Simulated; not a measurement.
Single-point calculation, with input and output: Ni

The run: single-point calculation of Ni (1 atom in the cell). Method and program: DFT, r2SCAN, PAW with the program's default frozen-core files, scalar-relativistic, spin-polarised.

It belongs to a series of runs on one base structure; here: PAW files. Figures and captions count atoms from 1; the log counts them from 0 in places.

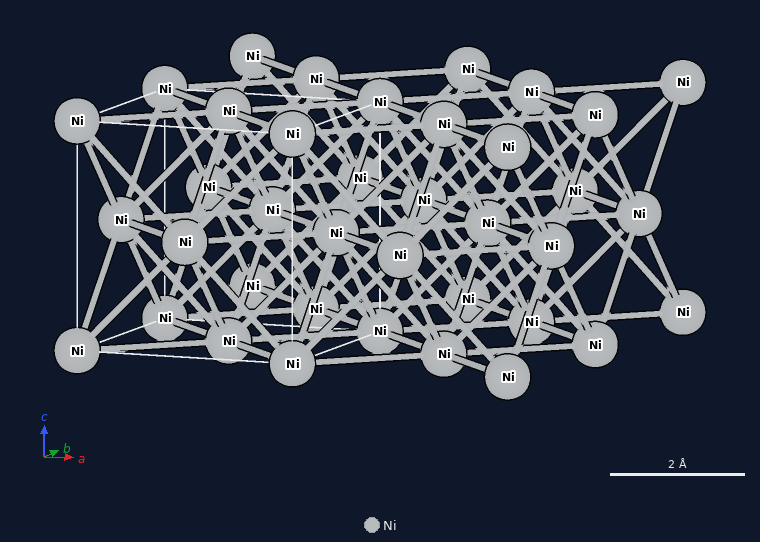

*The structure (ball-and-stick view of the cell 4 times as large as that of the calculation, set on its symmetry axes, repeated 2 × 2 × 1, seen slightly off an axis).*

Near neighbours in the crystal (not all of them lie inside the picture): Ni has 12 Ni at 2.46 Å.

Summary

```tsv
quantity	value
outcome	converged
space group (tolerance 0.01 Å)	Fm-3m (225)
electrons treated	18
free energy	−5845.2952 eV
Fermi energy	18.897 eV
net moment of the cell	0.74 μB
integrated absolute moment	0.91 μB
pressure	0.00 GPa
largest force (length of the vector)	under 0.001 eV/Å
hardware	4 threads of Arm Neoverse V2, 24 GiB of memory available, shared host
wall time	7.8 s (CPU time 28 s)
peak memory	0.46 GiB
```

Notes

The program warns: the state was not tested for a lower one.

Input
```yaml
crystal:
  lattice:
    - [0.0, 1.7391569095, 1.7391569095]
    - [1.7391569095, 0.0, 1.7391569095]
    - [1.7391569095, 1.7391569095, 0.0]
  atoms:
    - { symbol: Ni, position: [0.0, 0.0, 0.0], spin: 1.0 }
magnetization:
  spin_polarized: true
kpoints:
  mp_grid: { grid: [25, 25, 25] }
scf:
  occupations: { method: fermi_dirac, width: 0.05 }
hamiltonian:
  xc: r2scan
  pseudopotentials: { kind: paw }
output:
  forces: true
  stress: true
  eigenvalues: true
```

Command:
```bash
dft run input.yaml --threads 4 --pin off --max-ram 10240MiB --backend cpu --events-out ev --progress --plain --runs-dir out
```

What the program printed
```
Engine: dft, aarch64-unknown-linux-gnu
Pseudopotentials: kind: paw
Pseudopotential: Ni, paw, valence charge 18, recommended cutoff 500 eV (meta_gga), Ni.paw
Functional definition: r2SCAN
  parameter k0 = 0.174
  parameter k1 = 0.065
  parameter a1 = 4.9479
  exchange = r2scan_x(k0 = k0, k1 = k1, a1 = a1)
  correlation = r2scan_c
Crystal: 1 atoms, lattice volume = 10.521 Å³
Basis set: ecut = 500 eV, 283 PW (Γ), exchange–correlation on 72×72×72 points (64 copies of the dense FFT grid, shifted against one another)
Bands: 14, of which v1, the nominal top of the filled ones, is band 9 counted from 1 (8 counted from 0)
Symmetry: 48 space group operations
Space group: Fm-3m (ITA 225), of the structure as read, at distance tolerance 2.2e-5 Å
Magnetic group: BNS 225.116 (UNI 1618), of the structure as read, at distance tolerance 2.2e-5 Å
k-points: 455 of 15625
Non-local potential: Ni, projectors of the file, l = 0: 3, l = 1: 2, l = 2: 3, l = 3: 1
PAW form: soft (Blöchl's): semilocal exchange-correlation on the pseudo side does not see the compensation charge
PAW frozen core: Ni, regenerated for the run's functional (the file was generated under x = pbe(κ = 0.804, μ = 0.2195149727645171), c = pbe(β = 0.06672455060314922))
PAW one-centre angular grid: Ni, 590 points (default); XC on 160 Gauss nodes
Initial density: superposition of atomic densities (chi_scale 0.1, normalization cell)
Starting moments: Σ|m| = 1 μB on 1 of 1 site
Initial wavefunctions: pseudopotential atomic-orbital guess
Functional: x = r2scan, c = r2scan; τ floored in thin density (d = 2e-4 eV/Å³)
iter 1 solved again at ethr=2.71e-3 eV; its pass at ethr=3.10e-3 eV (dr2=4.89e-1 eV) is discarded
SCF iter   1: F=—  HF=-5844.440038 eV  |F-HF|=—  |Δ(HF+E_count)|=         —  Δρ=6.26e-2 (↑1.16e-2 ↓6.26e-2)  dr2=3.17e-1  dr2_τ=5.26e-3  dr2_m=7.86e-2  M=0.950 μB ∫|m|=1.043 μB  β_m=1.00  ethr=2.71e-3  ⟨swp⟩=3.3  Hψ=99021  notcnv=0
Mixer restart at iter 1: flushing history
preconditioner: auto → none  [metal: Δε(μ)=0.006 eV  Ē_g=17.292 eV  σ=0.050 eV  W_gap=0.03  n_scr=0 (ndim 8)  ℏωp=36.2 eV  f_vac=0.000  D(μ)=1.32/eV (n_scr^D=14)]
SCF iter   2: F=—  HF=-5844.331754 eV  |F-HF|=—  |Δ(HF+E_count)|=   1.08e-1  Δρ=2.78e-2 (↑2.00e-2 ↓2.78e-2)  dr2=8.97e-2  dr2_τ=7.52e-4  dr2_m=2.95e-3  M=0.881 μB ∫|m|=1.034 μB  β_m=1.00  ethr=1.76e-3  ⟨swp⟩=4.2  Hψ=29096  notcnv=0  defer=21  κ⁻¹=1.0e0(r=1)
SCF iter   3: F=—  HF=-5844.629016 eV  |F-HF|=—  |Δ(HF+E_count)|=         —  Δρ=2.11e-2 (↑8.89e-3 ↓2.11e-2)  dr2=2.81e-2  dr2_τ=2.21e-4  dr2_m=5.17e-3  M=0.841 μB ∫|m|=1.005 μB  β_m=1.00  ethr=4.98e-4  ⟨swp⟩=2.7  Hψ=24738  notcnv=0  defer=349
Mixer restart at iter 3: flushing history
SCF iter   4: F=—  HF=-5844.903509 eV  |F-HF|=—  |Δ(HF+E_count)|=   2.74e-1  Δρ=1.35e-2 (↑8.08e-3 ↓1.35e-2)  dr2=1.62e-2  dr2_τ=1.85e-4  dr2_m=8.41e-4  M=0.821 μB ∫|m|=0.994 μB  β_m=1.00  ethr=1.56e-4  ⟨swp⟩=3.0  Hψ=26820  notcnv=0  defer=349  κ⁻¹=1.0e0(r=1)
SCF iter   5: F=—  HF=-5845.227107 eV  |F-HF|=—  |Δ(HF+E_count)|=   3.24e-1  Δρ=9.86e-3 (↑4.69e-3 ↓9.86e-3)  dr2=1.22e-2  dr2_τ=4.63e-5  dr2_m=1.06e-3  M=0.774 μB ∫|m|=0.955 μB  β_m=1.00  ethr=9.01e-5  ⟨swp⟩=3.0  Hψ=28384  notcnv=0  defer=352  κ⁻¹=3.5e-1(r=2)
SCF iter   6: F=—  HF=-5845.275496 eV  |F-HF|=—  |Δ(HF+E_count)|=   4.84e-2  Δρ=6.90e-3 (↑3.37e-3 ↓6.90e-3)  dr2=7.20e-3  dr2_τ=3.01e-5  dr2_m=6.31e-4  M=0.760 μB ∫|m|=0.940 μB  β_m=1.00  ethr=6.80e-5  ⟨swp⟩=2.8  Hψ=25343  notcnv=0  defer=363  κ⁻¹=3.8e-2(r=3)
SCF iter   7: F=—  HF=-5845.278071 eV  |F-HF|=—  |Δ(HF+E_count)|=   2.58e-3  Δρ=4.95e-3 (↑1.26e-3 ↓4.95e-3)  dr2=1.88e-3  dr2_τ=4.40e-6  dr2_m=4.52e-4  M=0.756 μB ∫|m|=0.926 μB  β_m=1.00  ethr=4.00e-5  ⟨swp⟩=2.0  Hψ=26063  notcnv=0  defer=366  κ⁻¹=2.9e-3(r=4)
SCF iter   8: F=—  HF=-5845.284239 eV  |F-HF|=—  |Δ(HF+E_count)|=   6.17e-3  Δρ=3.84e-3 (↑1.02e-3 ↓3.84e-3)  dr2=1.16e-3  dr2_τ=2.82e-6  dr2_m=2.79e-4  M=0.753 μB ∫|m|=0.922 μB  β_m=1.00  ethr=1.04e-5  ⟨swp⟩=1.1  Hψ=13479  notcnv=0  defer=366  κ⁻¹=2.6e-4(r=5)
SCF iter   9: F=—  HF=-5845.294804 eV  |F-HF|=—  |Δ(HF+E_count)|=   1.06e-2  Δρ=5.73e-4 (↑1.71e-4 ↓5.73e-4)  dr2=3.09e-5  dr2_τ=7.97e-8  dr2_m=4.94e-6  M=0.744 μB ∫|m|=0.911 μB  β_m=1.00  ethr=6.43e-6  ⟨swp⟩=2.0  Hψ=24469  notcnv=0  defer=376  κ⁻¹=1.3e-5(r=6)
SCF iter  10: F=—  HF=-5845.295133 eV  |F-HF|=—  |Δ(HF+E_count)|=   3.29e-4  Δρ=1.30e-4 (↑1.30e-4 ↓8.81e-5)  dr2=1.98e-7  dr2_τ=1.51e-8  dr2_m=1.03e-6  M=0.743 μB ∫|m|=0.909 μB  β_m=1.00  ethr=1.72e-7  ⟨swp⟩=2.0  Hψ=22037  notcnv=0  defer=376  κ⁻¹=1.2e-5(r=7)
SCF iter  11: F=—  HF=-5845.295159 eV  |F-HF|=—  |Δ(HF+E_count)|=   2.60e-5  Δρ=1.01e-4 (↑1.01e-4 ↓8.95e-5)  dr2=7.15e-8  dr2_τ=7.30e-9  dr2_m=8.02e-7  M=0.743 μB ∫|m|=0.909 μB  β_m=1.00  ethr=1.10e-9  ⟨swp⟩=2.6  Hψ=22183  notcnv=0  defer=376  κ⁻¹=9.5e-7(r=8)
SCF iter  12: F=—  HF=-5845.295222 eV  |F-HF|=—  |Δ(HF+E_count)|=   6.31e-5  Δρ=9.24e-5 (↑2.61e-5 ↓9.24e-5)  dr2=3.31e-7  dr2_τ=1.45e-9  dr2_m=3.14e-7  M=0.742 μB ∫|m|=0.908 μB  β_m=1.00  ethr=3.97e-10  ⟨swp⟩=3.0  Hψ=25823  notcnv=0  defer=376  κ⁻¹=1.5e-7(r=8)
SCF iter  13: F=—  HF=-5845.295244 eV  |F-HF|=—  |Δ(HF+E_count)|=   2.15e-5  Δρ=3.90e-5 (↑5.27e-6 ↓3.90e-5)  dr2=9.00e-8  dr2_τ=1.93e-10  dr2_m=3.56e-8  M=0.741 μB ∫|m|=0.907 μB  β_m=1.00  ethr=3.97e-10  ⟨swp⟩=3.2  Hψ=25255  notcnv=0  defer=376  κ⁻¹=2.4e-7(r=8)
SCF iter  14: F=—  HF=-5845.295246 eV  |F-HF|=—  |Δ(HF+E_count)|=   1.59e-6  Δρ=2.54e-5 (↑8.39e-6 ↓2.54e-5)  dr2=6.44e-8  dr2_τ=7.03e-11  dr2_m=7.92e-9  M=0.741 μB ∫|m|=0.907 μB  β_m=1.00  ethr=3.97e-10  ⟨swp⟩=2.3  Hψ=19845  notcnv=0  defer=376  κ⁻¹=7.1e-8(r=8)
SCF iter  15: F=—  HF=-5845.295246 eV  |F-HF|=—  |Δ(HF+E_count)|=   4.24e-7  Δρ=1.74e-6 (↑9.21e-7 ↓1.74e-6)  dr2=3.64e-10  dr2_τ=1.32e-12  dr2_m=3.35e-11  M=0.741 μB ∫|m|=0.907 μB  β_m=1.00  ethr=3.58e-10  ⟨swp⟩=2.0  Hψ=20529  notcnv=0  defer=376  κ⁻¹=3.0e-8(r=8)
SCF iter  16: F=-5845.295246 eV  HF=-5845.295246 eV  |F-HF|=1.09e-9  |Δ(HF+E_count)|=   2.25e-8  Δρ=4.02e-6 (↑2.08e-6 ↓4.02e-6)  dr2=2.29e-9  dr2_τ=2.36e-12  dr2_m=1.01e-10  M=0.741 μB ∫|m|=0.907 μB  ethr=2.02e-12  ⟨swp⟩=4.1  Hψ=49415  notcnv=0
SCF 1 converged in 16 iterations: F = -5845.295246 eV  dr2 = 2.29e-9
  greatest PAW one-centre occupation: 1.001 electrons in one spin orbital (limit 2), on the Ni atom at site 0 (counted from 0), in its partial waves of l = 1
```

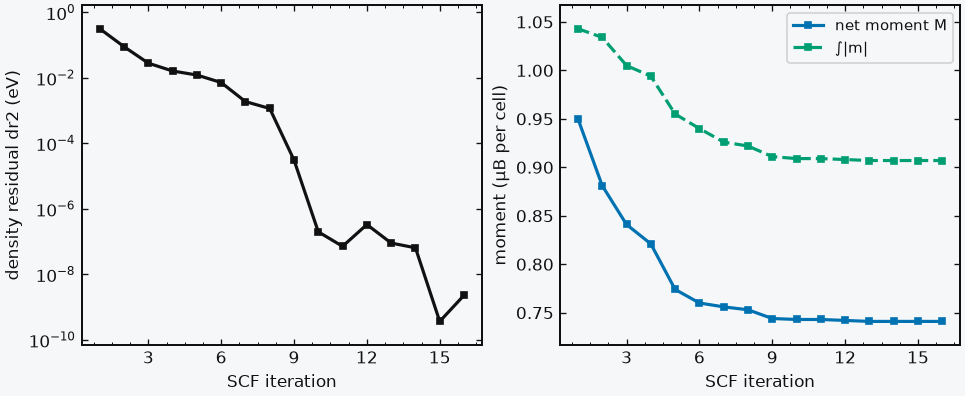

*Convergence of the self-consistent field: density residual dr2 and magnetic moment against the SCF iteration.*

The residual falls unevenly and jumps up by a factor of two or more 2 times on the way down. The net moment goes from 0.9 to 0.7 μB per cell.

```
this state was not tested for a lower state beside it, because the mixer in use, unlike msr1, does not test its closes by its own steps (another_mixer; see scf.mixing.algorithm and scf.lower_state_search)
SCF converged after 16 iterations
Magnetization: 0.7412 μB (9.3706 up, 8.6294 down)
Absolute magnetization: 0.9079 μB (∫|ρ↑−ρ↓|, with the PAW one-centre terms)
Spin contamination: 0.0199 ħ² per cell (⟨S²⟩ above its minimum at these occupations)
Per-site moments (μB) at R_I (Å): [(0.807671999657955, 1.0145599565102832)]
Free energy (F): -5845.295246 eV
Harris-Foulkes:  -5845.295246 eV  (|F-HF|=1.09e-9)
Internal energy: -5845.285315 eV  (E = F + TS)
E sigma→0 (E₀):  -5845.290280 eV
Entropy (-TS):   -0.009931 eV (-9.931 meV/atom)
Fermi energy:    18.896683 eV
--- Per-component energies (eV) ---
  E_band       = -298.049072
  E_kinetic    = 282.231937
  E_local      = -3387.199764  (includes V_loc(G=0)·N_el)
  E_nonlocal   = 640.024898
  E_hartree    = 1417.623881
  E_xc         = -78.967122
  E_vxc        = -117.252080  (∫ρ·V_xc dr)
  E_paw        = -1643.846533  (= ΣΔE_a)
  E_vpaw       = -559.798149  (= ΣTr[D̂ρ^β])
  E_aug_tail   = 0.000239  (compensation charges beyond the density's cutoff)
  E_vtau       = 8.699753  (kinetic-family band-sum trace: ∫τ·v_τ [+ j·A + Jᵃ·Aᵃ] dr)
  E_ewald      = -3074.852783
  E_core_change = -0.300069  (= ΣΔE_core)
  E_smearing   = -0.009931  (= −TS)
  E_closure    = 0.000000  (closes the sum)
  Σ components = -5845.295246   (vs F -5845.295246, Δ=0.00e0)
--- Forces (eV/Å), atoms counted from 1 ---
  atom   1  Ni    -0.00000000     0.00000000    -0.00000000
  max |Σ_I F_I| component: 8.22e-32 eV/Å
--- Stress (GPa, compression-positive) ---
        0.000725      -0.000000       0.000000
        0.000000       0.000725      -0.000000
       -0.000000      -0.000000       0.000725
  P = ⅓ Tr σ = 0.0007 GPa (0.007 kbar)
--- Band table (eV; the first three rows and the last of 910) ---
  k-point 0 ↑: bands = ["-88.9544", "-47.7120", "-47.7120", "-47.7120", "9.1127", "15.8058", "15.8058", "15.8058", "17.1657", "17.1657", "43.4367", "47.8936", "47.8936", "47.8936"]
  k-point 1 ↑: bands = ["-88.9537", "-47.7159", "-47.7125", "-47.7125", "9.1796", "15.7887", "15.8210", "15.8210", "17.1591", "17.1591", "43.2586", "46.7857", "47.6945", "47.6945"]
  k-point 2 ↑: bands = ["-88.9519", "-47.7276", "-47.7142", "-47.7142", "9.3785", "15.7397", "15.8640", "15.8640", "17.1417", "17.1417", "42.4632", "45.3974", "47.2550", "47.2550"]
  k-point 454 ↓: bands = ["-87.5404", "-46.5519", "-46.5411", "-46.4701", "14.9702", "16.0974", "16.2798", "17.8559", "19.4658", "26.5066", "27.4360", "29.5775", "31.0598", "50.0504"]
```

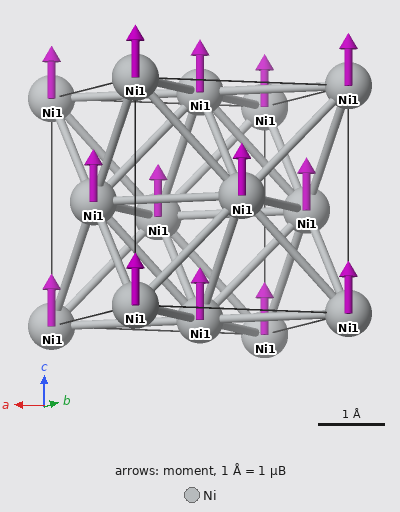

*Magnetic moments of the sites as pink arrows (ball-and-stick view of the cell 4 times as large as that of the calculation, set on its symmetry axes, seen at an oblique angle; atoms are numbered from 1 in the order of the input); small moments hardly show. The run is collinear, so the axis drawn is arbitrary.*

Site moments: Ni1 (0.81 μB). They are counted near the atoms and needn't add up to the moment of the cell.
